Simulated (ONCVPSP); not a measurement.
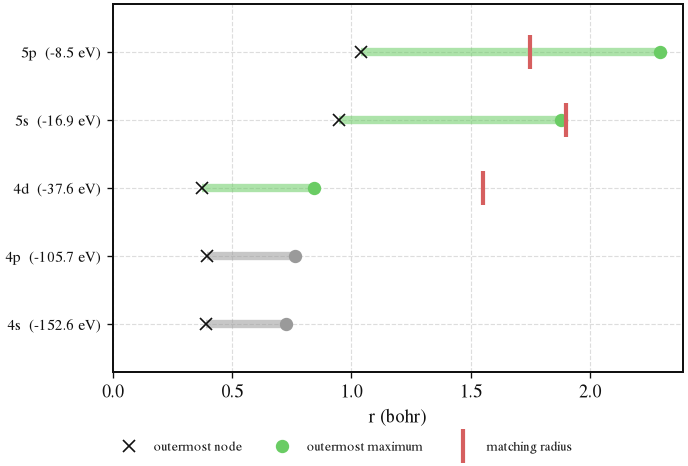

Figure 1. Outer shells of the all-electron reference atom: each bar runs from the outermost node (or the nucleus) to the outermost maximum of u(r); the tick is the radius chosen for the pseudo-wave. Shells without a tick have no pseudo-wave of their own. Levels, nodes and maxima are from ld1.x, scalar-relativistic.

- Radii against the shells: 4d: 1.55 bohr, outside the maximum; 5s: 1.90 bohr, outside the maximum; 5p: 1.75 bohr, between node and maximum.

**Pseudopotential generation for Sb**

System: antimony (Sb, Z = 51), core [Kr], reference valence 4d10 5s2 5p2.5 (an ion of charge +0.5), valence charge 15.
Method: ONCV potential, LDA (Perdew-Zunger), scalar-relativistic, made with ONCVPSP 4.0.1.

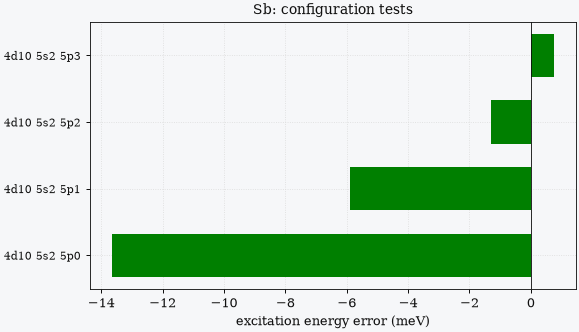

Figure 2. Errors, all-electron minus pseudo, of the energies of valence configurations relative to the unpolarised reference 4d10 5s2 5p2.5.

- Worst configuration: 4d10 5s2 5p0 (charge +3): the error is -14 meV on an all-electron energy of +46.20 eV relative to the reference, or 0.03 %.
- Errors in meV: 4d10 5s2 5p3: +0.8; 4d10 5s2 5p2: -1.3; 4d10 5s2 5p1: -5.9; 4d10 5s2 5p0: -14.
- Configurations within 10 meV and within 50 meV: 3 and 4 of 4. The potential isn't sound: its ghost test gives GHOST(-) flagged for p at -92.5 eV; GHOST(+) flagged for s at 99.7 eV.

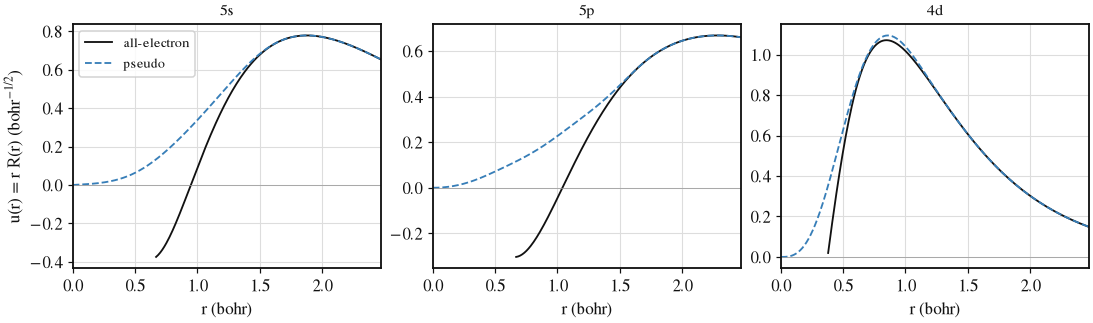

Figure 3. Pseudo-waves (dashed) against the all-electron radial functions (solid). The innermost oscillations of some all-electron curves aren't drawn. Reference configuration 4d10 5s2 5p2.5.

- Matching radii: 5s at 1.90 bohr; 5p at 1.75 bohr; 4d at 1.55 bohr. The curves merge smoothly, so the plot gives these only roughly.
- Nodes of the pseudo-waves: 5s has no node; 5p has no node; 4d has no node.
- Cutoffs needed: 40 Ha (loose) and 61 Ha (tight), as the cutoffs at which the residual kinetic energy of the hardest occupied pseudo-wave falls to 1 and 0.1 mHa per electron.

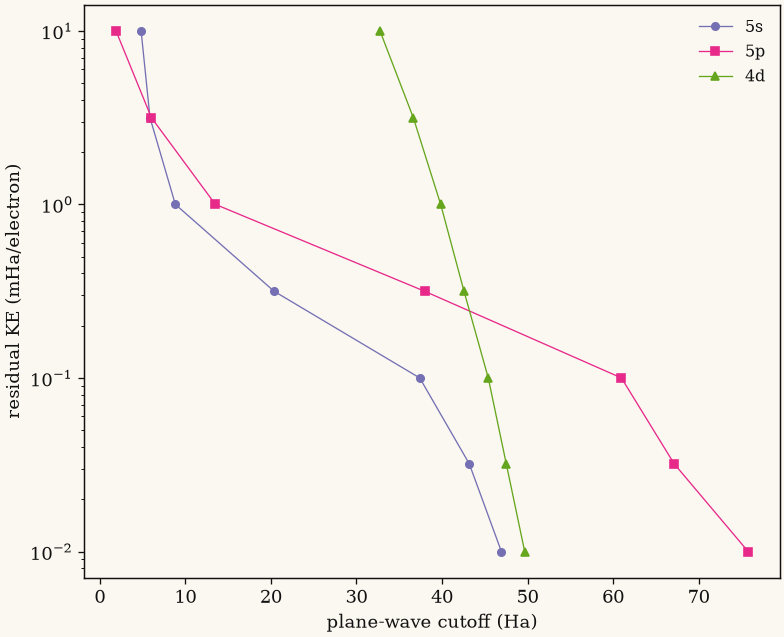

Figure 4. Residual kinetic energy of the pseudo-waves (the first of each channel, and further valence shells) beyond the plane-wave cutoff, as the generator prints it.

- Cutoffs for the occupied states: 40 Ha for 1 mHa and 61 Ha for 0.1 mHa per electron. The first is set by 4d.
- Cutoffs for 1 mHa per electron: 4d: 40 Ha; 5p: 13 Ha; 5s: 8.8 Ha.
- Hardest wave at 1 mHa per electron: 4d, with rc = 1.55 bohr and qcut = 10.2 1/bohr. The optimisation minimises, but can't always remove, the kinetic energy above qcut²/2 = 52.0 Ha, and a larger rc would as a rule soften the wave at some cost in transferability.

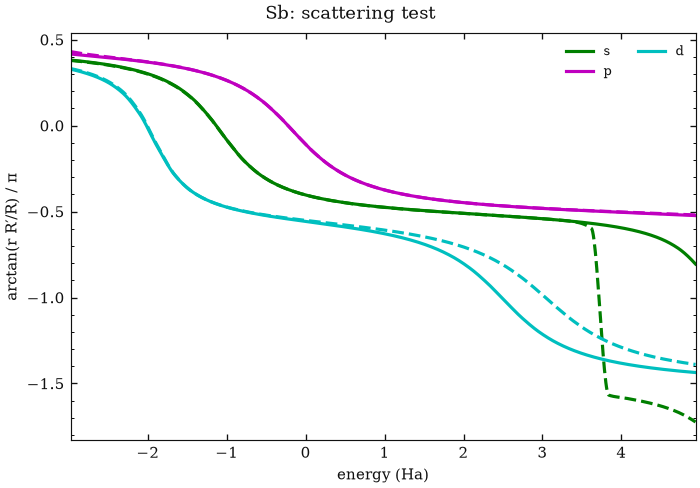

Figure 5. Unwrapped phase arctan(r R′/R) in units of π against energy, all-electron (solid) and pseudo (dashed); the pseudo phase is matched to the all-electron one at the reference energy. Here R(r) is the radial function. A near-vertical step is a level narrower than the spacing of the points behind the curves. Not drawn: f: not judged.

- Range over which the phases agree within 0.05 rad: s: up to about 3.6 Ha; p: over the whole range drawn; d: up to about 0.8 Ha.
- Ghost states: Going away from the reference energies, the phases part by more than π/2 in: s at about 3.7 Ha (above its reference energy, pseudo phase lower, at the flagged ghost). Such a step is either a state that only one of the two atoms has or an ordinary level shifted in energy. The separate test gives: GHOST(-) flagged for p at -92.5 eV; GHOST(+) flagged for s at 99.7 eV. The bound ghosts lie below the range of the plot.

Input and output of the run follow.

Input file:
```
# ATOM AND REFERENCE CONFIGURATION
# atsym  z   nc   nv     iexc    psfile
  Sb 51.00    8    3        3      upf
#
#   n    l    f
    1    0    2.00
    2    0    2.00
    2    1    6.00
    3    0    2.00
    3    1    6.00
    3    2   10.00
    4    0    2.00
    4    1    6.00
    4    2   10.00
    5    0    2.00
    5    1    2.50
#
# PSEUDOPOTENTIAL AND OPTIMIZATION
# lmax
    2
#
#   l,   rc,      ep,       ncon, nbas, qcut
    0    1.90    0.00    4    8    3.50
    1    1.75    0.00    4    8    5.30
    2    1.55    0.00    5   10   10.20
#
# LOCAL POTENTIAL
# lloc, lpopt,  rc(5),   dvloc0
    4    2    1.55    0.00
#
# VANDERBILT-KLEINMAN-BYLANDER PROJECTORs
# l, nproj, debl
    0    2    3.60
    1    2    0.70
    2    1    2.30
#
# MODEL CORE CHARGE
# icmod, fcfact, rcfact
    1    0.60    0.00
#
# LOG DERIVATIVE ANALYSIS
# epsh1, epsh2, depsh
   -3.00    5.00    0.02
#
# OUTPUT GRID
# rlmax, drl
    6.00    0.01
#
# TEST CONFIGURATIONS
# ncnf
    4
# nvcnf
#   n    l    f
    3
    4    2   10.00
    5    0    2.00
    5    1    3.00
#
    3
    4    2   10.00
    5    0    2.00
    5    1    2.00
#
    3
    4    2   10.00
    5    0    2.00
    5    1    1.00
#
    3
    4    2   10.00
    5    0    2.00
    5    1    0.00
#
```

Command:
```bash
oncvpsp.x < Sb.dat > Sb.out
```

Log (extracts):
```
ONCVPSP  (Optimized Norm-Conservinng Vanderbilt PSeudopotential)
scalar-relativistic version 4.0.1

#   n    l    f        energy (Ha)
    1    0    2.00    -1.1125840E+03
    2    0    2.00    -1.6946501E+02
    2    1    6.00    -1.5224242E+02
    3    0    2.00    -3.3325792E+01
    3    1    6.00    -2.7711178E+01
    3    2   10.00    -1.9117852E+01
    4    0    2.00    -5.6071907E+00
    4    1    6.00    -3.8839630E+00
    4    2   10.00    -1.3827936E+00
    5    0    2.00    -6.2012119E-01
    5    1    2.50    -3.1150737E-01

Reference configufation results
  iterations    25
  all-electron total energy (Ha)   -6.47584402D+03

Begin loop to  construct optimized pseudo wave functions
and semi-local pseudopoentials for all angular momenta

   Wellstate for l =  0  n =  7
     eigenvalue =   2.9799
     asymptotic potential =   3.4799
     half-point radius =  3.2244

Calculating optimized projector #   1

 for l=   0

    Fraction of norm inside rc  0.390024
    Optimizing pswf for qcut=   3.51 a_B^-1,  ecut=   6.16 Ha
    Residual kinetic energy error=  2.30D-03 Ha

    Energy error per electron        Cutoff
         Ha          eV             Ha
         0.01000     0.27211        4.82
         0.00100     0.02721        8.82
         0.00010     0.00272       37.39
         0.00001     0.00027       46.94

Calculating optimized projector #   2

 for l=   0

    Fraction of norm inside rc  0.102737
    Optimizing pswf for qcut=   3.51 a_B^-1,  ecut=   6.16 Ha
    Residual kinetic energy error=  8.82D-02 Ha

    Energy error per electron        Cutoff
         Ha          eV             Ha
         0.01000     0.27211       11.15
         0.00100     0.02721       25.42
         0.00010     0.00272       47.86
         0.00001     0.00027       55.33

   Wellstate for l =  1  n =  6
     eigenvalue =   0.3885
     asymptotic potential =   0.8885
     half-point radius =  5.1372

Calculating optimized projector #   1

 for l=   1

    Fraction of norm inside rc  0.137620
    Optimizing pswf for qcut=   5.30 a_B^-1,  ecut=  14.02 Ha
    Residual kinetic energy error=  8.42D-04 Ha

    Energy error per electron        Cutoff
         Ha          eV             Ha
         0.01000     0.27211        1.88
         0.00100     0.02721       13.50
         0.00010     0.00272       60.97
         0.00001     0.00027       75.78

Calculating optimized projector #   2

 for l=   1

    Fraction of norm inside rc  0.099400
    Optimizing pswf for qcut=   5.30 a_B^-1,  ecut=  14.02 Ha
    Residual kinetic energy error=  4.06D-04 Ha

    Energy error per electron        Cutoff
         Ha          eV             Ha
         0.01000     0.27211        4.97
         0.00100     0.02721        9.01
         0.00010     0.00272       74.81
         0.00001     0.00027       92.10

Calculating optimized projector #   1

 for l=   2

    Fraction of norm inside rc  0.889248
    Optimizing pswf for qcut=  10.19 a_B^-1,  ecut=  51.92 Ha
    Residual kinetic energy error=  3.63D-06 Ha

    Energy error per electron        Cutoff
         Ha          eV             Ha
         0.01000     0.27211       32.74
         0.00100     0.02721       39.84
         0.00010     0.00272       45.40
         0.00001     0.00027       49.66

Construct Vanderbilt / Kleinmman-Bylander projectors

B matrix Hermiticity error, ll=   0
   1   2   -2.9076E-04

  Orthonormal projector coefficients  6.6272E+00  1.0889E+00

B matrix Hermiticity error, ll=   1
   1   2    3.1630E-05

  Orthonormal projector coefficients -1.0137E+01  2.2793E+00

Model core correction analysis
  based on d2Exc/dn_idn_j

d2excae - all-electron derivatives

   -2.259613D-02   -5.744921D-03   -2.740975D-03
   -5.744802D-03   -8.155605D-03   -4.210899D-03
   -2.740974D-03   -4.211106D-03   -2.254601D-03

d2excps - pseudofunction derivatives with no core correction

   -3.766627D-02   -7.422491D-03   -3.515269D-03
   -7.422498D-03   -9.206919D-03   -4.754763D-03
   -3.515137D-03   -4.754852D-03   -2.511142D-03

rms 2nd derivative error    5.117499E-03

Polynomial model core charge

d2excps - pseudofunction derivatives with core correction

   -2.403042D-02   -6.082541D-03   -2.874550D-03
   -6.082354D-03   -8.388499D-03   -4.367120D-03
   -2.874355D-03   -4.367137D-03   -2.323245D-03

rms 2nd derivative error    5.194492E-04

Pseudoatom total energy  -81.271969

Diagnostic tests using Vanderbilt-Kleinman-Bylander pseudopotentials
  1 or more projectors used as specified by nproj input data

   l    rcore       rmatch      e in        delta e   norm test  slope test

   0   1.9093633   1.9673357  -0.6201212  -0.0000026   1.0000362   1.0000708
   0   1.9093633   1.9673357   2.9798788   0.0000278   1.0006296   1.0006296

   1   1.7559690   1.8092840  -0.3115074   0.0000037   1.0000408   1.0000326
   1   1.7559690   1.8092840   0.3884926   0.0000148   1.0001578   1.0001578

   2   1.5579633   1.6052665  -1.3827936  -0.0000056   0.9999925   1.0000094

 Testing for bound ghosts
   n   l    E NL Schr. Eq   E Basis Diag.   E Cutoff

   1   0       -0.620124       -0.618291     71.52

       1                       -3.399423     97.13  WARNING - GHOST(-)
   2   1       -0.311504       -0.288578     97.13

   3   2       -1.382799       -1.382754    183.13

 Testing for highly-localized positive-energy ghosts
       l    <radius>/rc     E Basis Diag.   E Cutoff

       0        0.280285        3.664421     71.52  WARNING - GHOST(+)

Test configuration 0

   n   l     f        eae           eps        diff
   1   0  2.0000-1112.58401074
   2   0  2.0000 -169.46501320
   2   1  6.0000 -152.24241919
   3   0  2.0000  -33.32579205
   3   1  6.0000  -27.71117797
   3   2 10.0000  -19.11785181
   4   0  2.0000   -5.60719066
   4   1  6.0000   -3.88396302
   4   2 10.0000   -1.38279357   -1.38279913   -5.57D-06
   5   0  2.0000   -0.62012119   -0.62012381   -2.62D-06
   5   1  2.5000   -0.31150737   -0.31150372    3.66D-06

    Total energies and differences
      AE_ref= -6.47584402D+03  AE_tst= -6.47584402D+03  dif=  0.00D+00
      PS_ref= -8.12719688D+01  PS_tst= -8.12719688D+01  dif= -3.85D-12
      PSP excitation error=  3.85D-12

Test configuration 1

   n   l     f        eae           eps        diff
   1   0  2.0000-1112.43258934
   2   0  2.0000 -169.31423284
   2   1  6.0000 -152.09155593
   3   0  2.0000  -33.17519483
   3   1  6.0000  -27.56057328
   3   2 10.0000  -18.96726443
   4   0  2.0000   -5.45692586
   4   1  6.0000   -3.73374701
   4   2 10.0000   -1.23301286   -1.23338885   -3.76D-04
   5   0  2.0000   -0.48100061   -0.48099877    1.84D-06
   5   1  3.0000   -0.18369686   -0.18369018    6.67D-06

    Total energies and differences
      AE_ref= -6.47584402D+03  AE_tst= -6.47596732D+03  dif= -1.23D-01
      PS_ref= -8.12719688D+01  PS_tst= -8.13952936D+01  dif= -1.23D-01
      PSP excitation error=  2.79D-05

Test configuration 2

   n   l     f        eae           eps        diff
   1   0  2.0000-1112.75085451
   2   0  2.0000 -169.63084965
   2   1  6.0000 -152.40838122
   3   0  2.0000  -33.49131805
   3   1  6.0000  -27.87671481
   3   2 10.0000  -19.28336604
   4   0  2.0000   -5.77209502
   4   1  6.0000   -4.04876912
   4   2 10.0000   -1.54689081   -1.54632771    5.63D-04
   5   0  2.0000   -0.77015256   -0.77016748   -1.49D-05
   5   1  2.0000   -0.44959301   -0.44959685   -3.84D-06

    Total energies and differences
      AE_ref= -6.47584402D+03  AE_tst= -6.47565418D+03  dif=  1.90D-01
      PS_ref= -8.12719688D+01  PS_tst= -8.10820815D+01  dif=  1.90D-01
      PSP excitation error= -4.76D-05

Test configuration 3

   n   l     f        eae           eps        diff
   1   0  2.0000-1113.12366653
   2   0  2.0000 -170.00043269
   2   1  6.0000 -152.77835527
   3   0  2.0000  -33.85983061
   3   1  6.0000  -28.24525998
   3   2 10.0000  -19.65185281
   4   0  2.0000   -6.13832446
   4   1  6.0000   -4.41461924
   4   2 10.0000   -1.91040170   -1.90801536    2.39D-03
   5   0  2.0000   -1.09586169   -1.09592737   -6.57D-05
   5   1  1.0000   -0.75015743   -0.75018932   -3.19D-05

    Total energies and differences
      AE_ref= -6.47584402D+03  AE_tst= -6.47505688D+03  dif=  7.87D-01
      PS_ref= -8.12719688D+01  PS_tst= -8.04846161D+01  dif=  7.87D-01
      PSP excitation error= -2.17D-04

Test configuration 4

   n   l     f        eae           eps        diff
   1   0  2.0000-1113.54145081
   2   0  2.0000 -170.41320409
   2   1  6.0000 -153.19172305
   3   0  2.0000  -34.27083272
   3   1  6.0000  -28.65631083
   3   2 10.0000  -20.06283149
   4   0  2.0000   -6.54542680
   4   1  6.0000   -4.82104911
   4   2 10.0000   -2.31312309   -2.30781149    5.31D-03
   5   0  2.0000   -1.44784831   -1.44800268   -1.54D-04

    Total energies and differences
      AE_ref= -6.47584402D+03  AE_tst= -6.47414604D+03  dif=  1.70D+00
      PS_ref= -8.12719688D+01  PS_tst= -7.95734913D+01  dif=  1.70D+00
      PSP excitation error= -5.02D-04
```

Results in brief:

- outcome: generated, with a ghost state
- cutoffs needed: 40 Ha and 61 Ha (the cutoffs at which the residual kinetic energy of the hardest occupied pseudo-wave falls to 1 and 0.1 mHa per electron)
- ghost test: GHOST(-) flagged for p at -92.5 eV; GHOST(+) flagged for s at 99.7 eV
- largest excitation error: -14 meV (all-electron minus pseudo) for 4d10 5s2 5p0, out of 4 test configurations
- rms error of d²Exc/dni dnj: 5.12 mHa without and 0.52 mHa with the model core
- clearest signs, in the scattering phases, of states that the all-electron atom lacks: s near 3.7 Ha
- range over which the phases arctan(r R′/R) at the test radius agree within 0.05 rad (a looser test near the poles than one of phase shifts): s: up to about 3.6 Ha; p: over the whole range computed; d: up to about 0.8 Ha; f: not judged, local potential alone
- hardware: 1 CPU thread, shared host
- wall time: 3.1 s

Remarks:

The potential has a bound ghost state, so it can't be used as it stands.
